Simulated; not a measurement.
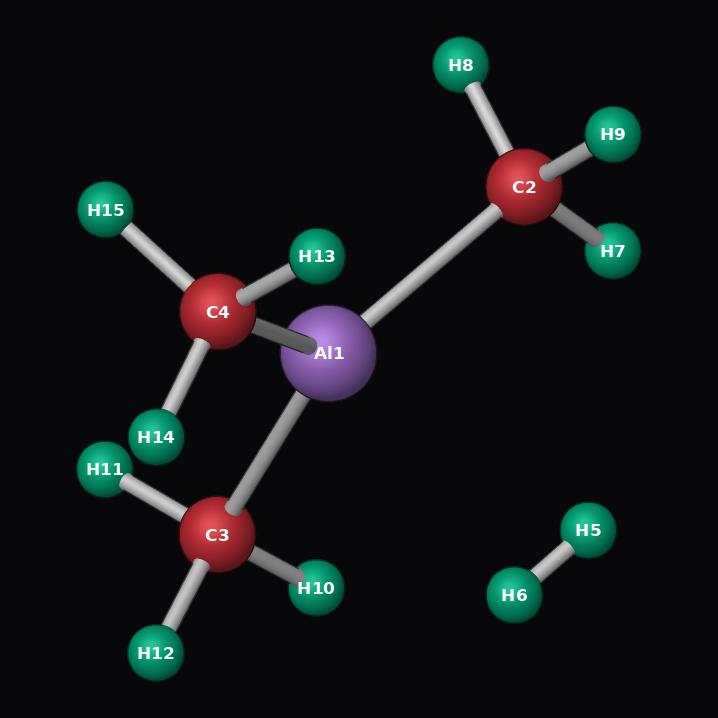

The questions are on Mulliken charges. Computed geometry: PBE0-D4/def2-TZVP optimisation. Level of theory: RKS PBE0-D4/def2-TZVP.

Q: Which atom carries the highest charge (most positive or least negative)?

A: Al1 (0.54 e).

Q: And the lowest?

A: C2 (−0.63 e).

List the Mulliken charges.

| atom | value (e) |
| --- | --- |
| Al1 | 0.54 |
| C2 | −0.63 |
| C3 | −0.62 |
| C4 | −0.62 |
| H5 | 0.05 |
| H6 | 0.05 |
| H7 | 0.14 |
| H8 | 0.14 |
| H9 | 0.14 |
| H10 | 0.14 |
| H11 | 0.13 |
| H12 | 0.14 |
| H13 | 0.14 |
| H14 | 0.14 |
| H15 | 0.13 |

Mulliken values depend strongly on the basis set and can even reverse the polarity of a bond.

The PBE0-D4/def2-TZVP vibrational analysis behind this (15 atoms in its input) took 81 s (wall time) on 8 threads of Arm Neoverse V2. The host was shared, and the program was a development build.
